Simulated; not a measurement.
# ScTa: one candidate structure, part 2 of 2

Where does ScTa go from the start given, random cell with space group Cmcm (No. 63)?

DFT PBE, scalar-relativistic, plane waves, PAW. The steps go on from the part before.

### Step 3. The relaxation

input.yaml

```yaml
crystal:
  lattice:
    - [2.8727794127, -2.9931086752, 0.0]
    - [2.8727794127, 2.9931086752, 0.0]
    - [0.0, 0.0, 4.9861702657]
  atoms:
    - { symbol: Sc, position: [0.6301233594, 0.3698766406, 0.25] }
    - { symbol: Sc, position: [0.3698766406, 0.6301233594, 0.75] }
    - { symbol: Ta, position: [0.1052045728, 0.8947954272, 0.25] }
    - { symbol: Ta, position: [0.8947954272, 0.1052045728, 0.75] }
basis:
  ecutwfc: 420
kpoints:
  mp_grid: { grid: [12, 12, 10] }
hamiltonian:
  xc: pbe
scf:
  occupations: { method: gaussian, width: 0.1 }
output:
  forces: true
  stress: true
  eigenvalues: true
  write_density: true
  write_potential: true
  elf: true
  volumetric_format: npy
relax:
  adjacent_minimum: "off"
  f_tol: 0.01
  max_steps: 80
  cell: { stress_tol: 0.05 }
```

Run with:

```
$ dft run input.yaml --threads 1 --pin off --max-ram 2560MiB --backend cpu --events-out ev --progress --plain --runs-dir out
```

The program printed:

```text
Warning: RAYON_NUM_THREADS=1 ignored (pool sized by the plan → 1); use --threads N
Engine: dft, aarch64-unknown-linux-gnu
Pseudopotentials: kind: paw
Pseudopotential: Sc, paw, valence charge 11, recommended cutoff 420 eV (normal), Sc.paw
Pseudopotential: Ta, paw, valence charge 13, recommended cutoff 420 eV (normal), Ta.paw
Functional definition: PBE
  parameter kappa = 0.804
  parameter beta = 0.06672455060314922
  exchange = pbe_x(kappa = kappa, mu = beta*pi^2/3)
  correlation = pbe_c(beta = beta)
Crystal: 4 atoms, lattice volume = 85.748 Å³
Basis set: ecut = 420 eV, 1663 PW (Γ), exchange–correlation on 60×60×72 points (8 copies of the dense FFT grid, shifted against one another)
Bands: 29, of which v1, the nominal top of the filled ones, is band 24 counted from 1 (23 counted from 0)
Symmetry: 8 space group operations
Space group: Cmcm (ITA 63), of the structure as read, at distance tolerance 4.4e-5 Å
k-points: 258 of 1440
Non-local potential: Sc, projectors of the file, l = 0: 3, l = 1: 2, l = 2: 3, l = 3: 1
Non-local potential: Ta, projectors of the file, l = 0: 3, l = 1: 2, l = 2: 2, l = 3: 1
PAW form: soft (Blöchl's): semilocal exchange-correlation on the pseudo side does not see the compensation charge
PAW one-centre angular grid: Sc, 590 points (default); XC on 64 Gauss nodes
PAW one-centre angular grid: Ta, 590 points (default); XC on 64 Gauss nodes
Initial density: superposition of atomic densities (neutral atoms: chi_scale 0, normalization atom), corrected by the library's trained network
Initial wavefunctions: pseudopotential atomic-orbital guess
Functional: x = pbe(κ = 0.804, μ = 0.2195149727645171), c = pbe(β = 0.06672455060314922)
SCF iter   1: F=—  HF=-24133.460238 eV  |F-HF|=—  |Δ(HF+E_count)|=         —  Δρ=7.46e-3  dr2=6.63e-2  ethr=1.77e-3  ⟨swp⟩=4.5  Hψ=30169  notcnv=0
preconditioner: auto → Kerker (q_TF=auto, 2.477 Å⁻¹)  [metal: Δε(μ)=0.002 eV  Ē_g=2.950 eV  σ=0.100 eV  W_gap=0.01  n_scr=22 (ndim 8)  ℏωp=16.0 eV  f_vac=0.000  D(μ)=3.23/eV (n_scr^D=28)]
SCF iter   2: F=—  HF=-24133.453018 eV  |F-HF|=—  |Δ(HF+E_count)|=   7.22e-3  Δρ=3.62e-3  dr2=1.28e-2  ethr=1.38e-4  ⟨swp⟩=1.1  Hψ=9572  notcnv=0
SCF iter   3: F=—  HF=-24133.452106 eV  |F-HF|=—  |Δ(HF+E_count)|=   9.11e-4  Δρ=6.39e-4  dr2=2.31e-4  ethr=2.66e-5  ⟨swp⟩=2.0  Hψ=9061  notcnv=0
SCF iter   4: F=—  HF=-24133.452174 eV  |F-HF|=—  |Δ(HF+E_count)|=   6.73e-5  Δρ=1.24e-4  dr2=1.14e-5  ethr=4.82e-7  ⟨swp⟩=2.6  Hψ=11022  notcnv=0
SCF iter   5: F=—  HF=-24133.452120 eV  |F-HF|=—  |Δ(HF+E_count)|=   5.34e-5  Δρ=2.36e-5  dr2=4.79e-7  ethr=2.38e-8  ⟨swp⟩=2.1  Hψ=11094  notcnv=0  defer=1
SCF iter   6: F=-24133.452120 eV  HF=-24133.452120 eV  |F-HF|=1.34e-9  |Δ(HF+E_count)|=   6.06e-8  Δρ=4.52e-6  dr2=1.21e-8  ethr=2.08e-10  ⟨swp⟩=11.4  Hψ=50309  notcnv=0
SCF 1 converged in 6 iterations: F = -24133.452120 eV  dr2 = 1.21e-8
relax step   1: F+E_penalty+E_count = -24133.45212025 eV  Δ(F+E_penalty+E_count) = +0.000e0 eV  max|allowed force component| = 5.506e-2 eV/Å  Δτ_max = 0.0000 Å  P = -0.350 GPa  Ω = 85.748 Å³  (6 SCF iters, dr2 threshold 1.00e-7 eV, accepted)
Crystal: 4 atoms, lattice volume = 84.944 Å³
Basis set: ecut = 420 eV, 1657 PW (Γ), exchange–correlation on 60×60×72 points (8 copies of the dense FFT grid, shifted against one another)
Initial density: handed on by an earlier stage of this run
Initial wavefunctions: those handed on with the density
iter 1 solved again at ethr=5.09e-5 eV; its pass at ethr=3.10e-3 eV (dr2=2.45e-2 eV) is discarded
SCF iter   1: F=—  HF=-24133.459723 eV  |F-HF|=—  |Δ(HF+E_count)|=         —  Δρ=3.74e-3  dr2=2.45e-2  ethr=5.09e-5  ⟨swp⟩=1.0  Hψ=39307  notcnv=0
preconditioner: auto → Kerker (q_TF=auto, 2.481 Å⁻¹)  [metal: Δε(μ)=0.009 eV  Ē_g=2.961 eV  σ=0.100 eV  W_gap=0.05  n_scr=22 (ndim 8)  ℏωp=16.1 eV  f_vac=0.000  D(μ)=2.96/eV (n_scr^D=22)]
SCF iter   2: F=—  HF=-24133.456252 eV  |F-HF|=—  |Δ(HF+E_count)|=   3.47e-3  Δρ=1.85e-3  dr2=5.59e-3  ethr=5.09e-5  ⟨swp⟩=1.1  Hψ=7496  notcnv=0
SCF iter   3: F=—  HF=-24133.455003 eV  |F-HF|=—  |Δ(HF+E_count)|=   1.25e-3  Δρ=3.28e-4  dr2=1.42e-4  ethr=1.16e-5  ⟨swp⟩=2.0  Hψ=8935  notcnv=0
SCF iter   4: F=—  HF=-24133.454939 eV  |F-HF|=—  |Δ(HF+E_count)|=   6.39e-5  Δρ=8.50e-5  dr2=7.54e-6  ethr=2.95e-7  ⟨swp⟩=2.0  Hψ=9097  notcnv=0
iter 5 did not close the SCF: its close was put off for the readings that it lacked (scf_convergence_deferred on its scf_iter line)
SCF iter   5: F=-24133.454938 eV  HF=-24133.454938 eV  |F-HF|=5.39e-8  |Δ(HF+E_count)|=   1.26e-6  Δρ=1.74e-5  dr2=2.43e-7  ethr=1.57e-8  ⟨swp⟩=2.0  Hψ=9314  notcnv=0
SCF iter   6: F=-24133.454938 eV  HF=-24133.454938 eV  |F-HF|=3.83e-9  |Δ(HF+E_count)|=   1.42e-8  Δρ=3.92e-6  dr2=1.29e-8  ethr=5.05e-10  ⟨swp⟩=7.7  Hψ=51535  notcnv=0
the search or the solves at the SCF's close seem to have found levels that the self-consistency loop had missed (the run counts 1). By its estimate they hold under 1e-12 electrons; where the run keeps them, the occupations were computed again with them
SCF 2 converged in 6 iterations: F = -24133.454938 eV  dr2 = 1.29e-8
relax step   2: F+E_penalty+E_count = -24133.45493802 eV  Δ(F+E_penalty+E_count) = -2.818e-3 eV  max|allowed force component| = 6.295e-2 eV/Å  Δτ_max = 0.0171 Å  P = +0.444 GPa  Ω = 84.944 Å³  energy of the carried Pulay correction = +1.764e-4 eV  (6 SCF iters, dr2 threshold 4.00e-7 eV, accepted)
Crystal: 4 atoms, lattice volume = 85.392 Å³
iter 1 solved again at ethr=5.32e-6 eV; its pass at ethr=3.10e-3 eV (dr2=2.55e-3 eV) is discarded
SCF iter   1: F=—  HF=-24133.457583 eV  |F-HF|=—  |Δ(HF+E_count)|=         —  Δρ=1.22e-3  dr2=2.78e-3  ethr=5.32e-6  ⟨swp⟩=2.1  Hψ=39009  notcnv=0
preconditioner: auto → Kerker (q_TF=auto, 2.479 Å⁻¹)  [metal: Δε(μ)=0.007 eV  Ē_g=2.955 eV  σ=0.100 eV  W_gap=0.04  n_scr=22 (ndim 8)  ℏωp=16.1 eV  f_vac=0.000  D(μ)=3.09/eV (n_scr^D=28)]
SCF iter   2: F=—  HF=-24133.457211 eV  |F-HF|=—  |Δ(HF+E_count)|=   3.73e-4  Δρ=5.84e-4  dr2=5.73e-4  ethr=5.32e-6  ⟨swp⟩=1.2  Hψ=7576  notcnv=0
SCF iter   3: F=—  HF=-24133.457077 eV  |F-HF|=—  |Δ(HF+E_count)|=   1.34e-4  Δρ=1.26e-4  dr2=2.60e-5  ethr=1.19e-6  ⟨swp⟩=1.8  Hψ=8170  notcnv=0
SCF iter   4: F=—  HF=-24133.457026 eV  |F-HF|=—  |Δ(HF+E_count)|=   5.15e-5  Δρ=3.59e-5  dr2=1.37e-6  ethr=5.41e-8  ⟨swp⟩=2.0  Hψ=8891  notcnv=0
iter 5 did not close the SCF: its close was put off for the readings that it lacked (scf_convergence_deferred on its scf_iter line)
SCF iter   5: F=-24133.457025 eV  HF=-24133.457025 eV  |F-HF|=2.88e-8  |Δ(HF+E_count)|=   2.75e-7  Δρ=8.22e-6  dr2=6.65e-8  ethr=2.86e-9  ⟨swp⟩=2.1  Hψ=9784  notcnv=0
SCF iter   6: F=-24133.457025 eV  HF=-24133.457025 eV  |F-HF|=1.35e-9  |Δ(HF+E_count)|=   1.14e-8  Δρ=1.82e-6  dr2=2.85e-9  ethr=1.39e-10  ⟨swp⟩=6.5  Hψ=48099  notcnv=0
SCF 3 converged in 6 iterations: F = -24133.457025 eV  dr2 = 2.85e-9
relax step   3: F+E_penalty+E_count = -24133.45702528 eV  Δ(F+E_penalty+E_count) = -2.087e-3 eV  max|allowed force component| = 3.308e-3 eV/Å  Δτ_max = 0.0102 Å  P = -0.048 GPa  Ω = 85.392 Å³  energy of the carried Pulay correction = +7.792e-5 eV  (6 SCF iters, dr2 threshold 4.00e-7 eV, accepted)
Crystal: 4 atoms, lattice volume = 85.331 Å³
iter 1 solved again at ethr=2.27e-8 eV; its pass at ethr=3.10e-3 eV (dr2=1.09e-5 eV) is discarded
SCF iter   1: F=—  HF=-24133.457100 eV  |F-HF|=—  |Δ(HF+E_count)|=         —  Δρ=8.66e-5  dr2=1.28e-5  ethr=2.27e-8  ⟨swp⟩=2.1  Hψ=38768  notcnv=0
preconditioner: auto → Kerker (q_TF=auto, 2.479 Å⁻¹)  [metal: Δε(μ)=0.003 eV  Ē_g=2.954 eV  σ=0.100 eV  W_gap=0.02  n_scr=22 (ndim 8)  ℏωp=16.1 eV  f_vac=0.000  D(μ)=3.10/eV (n_scr^D=28)]
SCF iter   2: F=—  HF=-24133.457053 eV  |F-HF|=—  |Δ(HF+E_count)|=   4.62e-5  Δρ=4.01e-5  dr2=2.26e-6  ethr=2.27e-8  ⟨swp⟩=1.9  Hψ=8289  notcnv=0
SCF iter   3: F=—  HF=-24133.457053 eV  |F-HF|=—  |Δ(HF+E_count)|=   3.76e-7  Δρ=8.73e-6  dr2=8.13e-8  ethr=4.71e-9  ⟨swp⟩=2.0  Hψ=8576  notcnv=0
iter 4 did not close the SCF: its close was put off for the readings that it lacked (scf_convergence_deferred on its scf_iter line)
SCF iter   4: F=-24133.457053 eV  HF=-24133.457053 eV  |F-HF|=3.03e-9  |Δ(HF+E_count)|=   1.15e-8  Δρ=2.33e-6  dr2=6.08e-9  ethr=1.69e-10  ⟨swp⟩=2.0  Hψ=9273  notcnv=0
iter 5 did not close the SCF: its close was put off for the readings that it lacked (scf_convergence_deferred on its scf_iter line)
SCF iter   5: F=-24133.457053 eV  HF=-24133.457053 eV  |F-HF|=4.00e-11  |Δ(HF+E_count)|=  6.11e-10  Δρ=4.12e-7  dr2=1.39e-10  ethr=1.27e-11  ⟨swp⟩=2.1  Hψ=9345  notcnv=0
SCF iter   6: F=-24133.457053 eV  HF=-24133.457053 eV  |F-HF|=7.28e-12  |Δ(HF+E_count)|=  2.18e-11  Δρ=9.07e-8  dr2=7.63e-12  ethr=1.00e-12  ⟨swp⟩=4.1  Hψ=36358  notcnv=0
SCF 4 converged in 6 iterations: F = -24133.457053 eV  dr2 = 7.63e-12
relax step   4: F+E_penalty+E_count = -24133.45705301 eV  Δ(F+E_penalty+E_count) = -2.774e-5 eV  max|allowed force component| = 1.320e-3 eV/Å  Δτ_max = 0.0008 Å  P = +0.011 GPa  Ω = 85.331 Å³  energy of the carried Pulay correction = +9.123e-5 eV  (6 SCF iters, accepted)
Initial wavefunctions: pseudopotential atomic-orbital guess (no wavefunctions were taken with the density)
iter 1 solved again at ethr=4.84e-8 eV; its pass at ethr=3.10e-3 eV (dr2=2.32e-5 eV) is discarded
SCF iter   1: F=—  HF=-24133.456989 eV  |F-HF|=—  |Δ(HF+E_count)|=         —  Δρ=8.13e-5  dr2=1.34e-7  ethr=4.84e-8  ⟨swp⟩=3.7  Hψ=49733  notcnv=0
SCF iter   2: F=—  HF=-24133.456961 eV  |F-HF|=—  |Δ(HF+E_count)|=   2.88e-5  Δρ=4.13e-5  dr2=3.48e-8  ethr=2.79e-10  ⟨swp⟩=2.2  Hψ=13023  notcnv=0
SCF iter   3: F=—  HF=-24133.456966 eV  |F-HF|=—  |Δ(HF+E_count)|=   5.06e-6  Δρ=5.52e-7  dr2=8.04e-11  ethr=7.26e-11  ⟨swp⟩=1.0  Hψ=7483  notcnv=0
iter 4 did not close the SCF: its close was put off for the readings that it lacked (scf_convergence_deferred on its scf_iter line)
SCF iter   4: F=-24133.456966 eV  HF=-24133.456966 eV  |F-HF|=3.64e-12  |Δ(HF+E_count)|=  3.20e-10  Δρ=1.71e-7  dr2=1.12e-11  ethr=1.00e-12  ⟨swp⟩=2.0  Hψ=8649  notcnv=0
iter 5 did not close the SCF: its close was put off for the readings that it lacked (scf_convergence_deferred on its scf_iter line)
SCF iter   5: F=-24133.456966 eV  HF=-24133.456966 eV  |F-HF|=3.64e-12  |Δ(HF+E_count)|=  3.64e-12  Δρ=2.95e-8  dr2=5.10e-13  ethr=1.00e-12  ⟨swp⟩=1.0  Hψ=7482  notcnv=0
iter 6 did not close the SCF: its close was put off for the readings that it lacked (scf_convergence_deferred on its scf_iter line)
SCF iter   6: F=-24133.456966 eV  HF=-24133.456966 eV  |F-HF|=3.64e-12  |Δ(HF+E_count)|=  7.28e-12  Δρ=6.12e-9  dr2=2.58e-14  ethr=1.00e-12  ⟨swp⟩=1.0  Hψ=7482  notcnv=0
iter 7 did not close the SCF: its close was put off for the readings that it lacked (scf_convergence_deferred on its scf_iter line)
SCF iter   7: F=-24133.456966 eV  HF=-24133.456966 eV  |F-HF|=1.09e-11  |Δ(HF+E_count)|=  1.46e-11  Δρ=1.51e-9  dr2=1.88e-15  ethr=1.00e-12  ⟨swp⟩=1.0  Hψ=7482  notcnv=0
SCF iter   8: F=-24133.456966 eV  HF=-24133.456966 eV  |F-HF|=1.09e-11  |Δ(HF+E_count)|=  1.82e-11  Δρ=5.25e-10  dr2=2.73e-16  ethr=1.00e-12  ⟨swp⟩=2.7  Hψ=19058  notcnv=0
SCF 5 converged in 8 iterations: F = -24133.456966 eV  dr2 = 2.73e-16
relax step   5: F+E_penalty+E_count = -24133.45696578 eV  Δ(F+E_penalty+E_count) = +8.723e-5 eV  max|allowed force component| = 1.328e-3 eV/Å  Δτ_max = 0.0000 Å  P = +0.010 GPa  Ω = 85.331 Å³  stress off target by 2.46e-2 GPa  SCF on the basis re-selected at this cell (its energy is not comparable with the rows above)  (8 SCF iters)
basis re-selected at this cell: Δ(F+E_penalty+E_count) = +8.723e-5 eV, ΔP = -0.001 GPa vs the last step (what re-selecting the basis moved, of the pressure what is left beyond the Pulay correction that the steps carried, after the strain that the cell walked since its last selection, with what the two solves' SCF thresholds leave and, on support functions, any second-order correction that the steps lacked; it is no measure of the basis error at this ecutwfc). This SCF's stress stands 2.46e-2 GPa from its target on what of the cell is left free (relax.cell.stress_tol is 5.00e-2 GPa) and its largest allowed force component is 1.33e-3 eV/Å (relax.f_tol is 1.00e-2 eV/Å): within both
SCF converged after 8 iterations
Free energy (F): -24133.456966 eV
Harris-Foulkes:  -24133.456966 eV  (|F-HF|=1.09e-11)
Internal energy: -24133.441488 eV  (E = F + TS)
E sigma→0 (E₀):  -24133.449227 eV
Entropy (-TS):   -0.015477 eV (-3.869 meV/atom)
Fermi energy:    13.182417 eV
--- Per-component energies (eV) ---
  E_band       = -600.572949
  E_kinetic    = 1253.224515
  E_local      = -2988.215748  (includes V_loc(G=0)·N_el)
  E_nonlocal   = 198.622341
  E_hartree    = 1029.058603
  E_xc         = -643.829435
  E_vxc        = -664.200383  (∫ρ·V_xc dr)
  E_paw        = -18704.453176  (= ΣΔE_a)
  E_vpaw       = -458.121171  (= ΣTr[D̂ρ^β])
  E_aug_tail   = 0.000290  (compensation charges beyond the density's cutoff)
  E_ewald      = -4277.848878
  E_smearing   = -0.015477  (= −TS)
  E_closure    = 0.000000  (closes the sum)
  Σ components = -24133.456966   (vs F -24133.456966, Δ=0.00e0)
--- Forces (eV/Å), atoms counted from 1 ---
  atom   1  Sc    -0.00000000     0.00039132     0.00000000
  atom   2  Sc     0.00000000    -0.00039132    -0.00000000
  atom   3  Ta     0.00000000    -0.00132756    -0.00000000
  atom   4  Ta    -0.00000000     0.00132756     0.00000000
  max |Σ_I F_I| component: 6.94e-18 eV/Å
--- Stress (GPa, compression-positive) ---
        0.021577       0.000000       0.000000
        0.000000       0.024638      -0.000000
        0.000000      -0.000000      -0.016067
  P = ⅓ Tr σ = 0.0100 GPa (0.100 kbar)
--- Band table (eV; the first three rows and the last of 258) ---
  k-point 0: bands = ["-54.3982", "-54.3302", "-35.6944", "-35.6176", "-21.2410", "-21.0199", "-20.9258", "-20.9182", "-20.8084", "-20.4818", "-14.6108", "-14.3638", "-14.3131", "-14.2587", "-14.2398", "-14.2014", "6.8537", "10.3328", "11.1005", "11.3360", "11.6570", "12.6825", "12.9190", "13.3971", "13.5785", "13.8123", "13.8275", "14.2014", "14.5772"]
  k-point 1: bands = ["-54.3965", "-54.3318", "-35.6926", "-35.6195", "-21.2328", "-21.0176", "-20.9281", "-20.9268", "-20.8008", "-20.4891", "-14.6063", "-14.3710", "-14.3118", "-14.2600", "-14.2374", "-14.2015", "6.9410", "10.3006", "11.0074", "11.2406", "11.6808", "12.5631", "12.8980", "13.1054", "13.1881", "13.9959", "14.1763", "14.3298", "14.5945"]
  k-point 2: bands = ["-54.3917", "-54.3367", "-35.6872", "-35.6250", "-21.2094", "-21.0110", "-20.9514", "-20.9348", "-20.7783", "-20.5106", "-14.5927", "-14.3920", "-14.3079", "-14.2639", "-14.2308", "-14.2016", "7.1972", "10.1660", "10.8178", "11.0259", "11.7164", "12.2590", "12.4133", "12.6745", "13.5683", "14.1134", "14.4160", "14.5010", "14.7935"]
  k-point 257: bands = ["-54.3638", "-54.3638", "-35.6551", "-35.6551", "-21.0991", "-21.0991", "-20.9901", "-20.9901", "-20.6412", "-20.6412", "-14.5102", "-14.5102", "-14.2948", "-14.2948", "-14.2055", "-14.2055", "10.1267", "10.1267", "11.3634", "11.3634", "11.9411", "11.9411", "12.5205", "12.5205", "13.8765", "13.8765", "14.6671", "14.6671", "15.0499"]
--- Relaxed structure (4 steps of the walk, 4 accepted, 1 SCFs on fresh bases) ---
  F+E_penalty+E_count = -24133.45696578 eV   max|allowed force component| = 1.328e-3 eV/Å   (the final SCF, on the basis selected at the relaxed cell)
  cell:  # Å, volume = 85.3311 Å³
    - [2.889822556637685, -2.9743813783325077, 5.995647409587596e-33]
    - [2.889822556637685, 2.9743813783325077, 6.551224863043398e-33]
    - [9.581929652438335e-33, 4.627636479870787e-34, 4.9637477291170065]
  atoms:
    - { symbol: Sc, position: [0.6288466278937599, 0.3711533721062401, 0.25] }
    - { symbol: Sc, position: [0.3711533721062401, 0.6288466278937599, 0.75] }
    - { symbol: Ta, position: [0.10709331661067323, 0.8929066833893268, 0.25] }
    - { symbol: Ta, position: [0.8929066833893268, 0.10709331661067323, 0.75] }
```

Run time: 3 min. Hardware: 1 thread of Arm Neoverse V2, shared host; peak memory 0.72 GiB.

The steps of the relaxation:

| step | energy from step 1 (eV/cell) | largest force component (eV/Å) | pressure (GPa) | volume (Å³) |
| --- | --- | --- | --- | --- |
| 1 | 0.0000 | 0.0551 | -0.35 | 85.75 |
| 2 | -0.0028 | 0.0630 | 0.44 | 84.94 |
| 3 | -0.0049 | 0.0033 | -0.05 | 85.39 |
| 4 | -0.0049 | 0.0013 | 0.01 | 85.33 |
| 5 | -0.0048 | 0.0013 | 0.01 | 85.33 |

Step 1 is the start. Step 5 repeats the geometry before it on a plane-wave basis chosen anew for that cell, so its energy need not be comparable with the rows above.

Lengths and angles in the start's conventional setting:

|  | before | after | change |
| --- | --- | --- | --- |
| a (Å) | 5.746 | 5.780 | +0.6 % |
| b (Å) | 5.986 | 5.949 | -0.6 % |
| c (Å) | 4.986 | 4.964 | -0.4 % |
| volume (Å³/atom) | 21.44 | 21.33 | -0.5 % |
| shortest distance (Å) | 2.793 | 2.790 | -0.1 % |
| space group (0.01 Å) | Cmcm | Cmcm | same |

The run keeps the 8 symmetry operations of the start, so it could not have lowered the symmetry.

Axes a, b and c in the maps are those of this run's conventional cell (a, b, c = 5.780, 5.949, 4.964 Å).

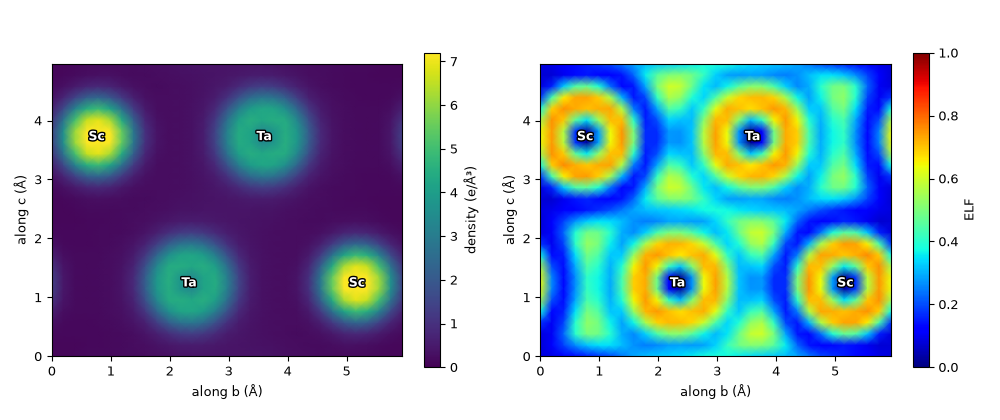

Density (left) and ELF (right) in a lattice plane of the grid's cell (edges 5.95 and 4.96 Å, at 0.500 of the third edge), which holds Sc and Ta. Only atoms in the plane are labelled. Both are smooth fields of the valence electrons: close to the nuclei they are not physical.

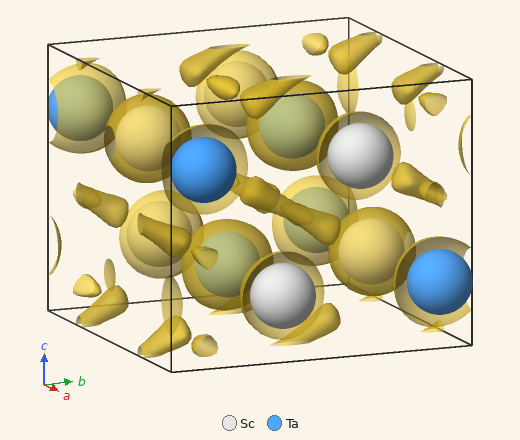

Surface of ELF = 0.54, drawn in one cell.

Outside the cores ELF peaks at 0.60 between the atoms, 1.6 Å from Ta.

### Step 4. Results

This closing draws on all 2 parts. Changes of volume or cell count from the first structure of part 1.

Formation energies count from the elements, computed with the same settings in runs not shown here.

| quantity | value |
| --- | --- |
| cell (conventional) | a = 5.780 Å, b = 5.949 Å, c = 4.964 Å, α = 90.00°, β = 90.00°, γ = 90.00° |
| space group | Cmcm (No. 63) |
| volume | 21.33 Å³/atom |
| gap on the mesh | none (metal) |
| formation energy from the elements | +0.668 eV/atom |

**Reading.** The space group stayed Cmcm, and from the first guess the volume went from 22.10 to 21.33 Å³/atom. The formation energy of +0.67 eV/atom is positive, so the elements lie lower than this structure; another structure of the compound can lie lower. Spin-orbit coupling is left out for Ta.
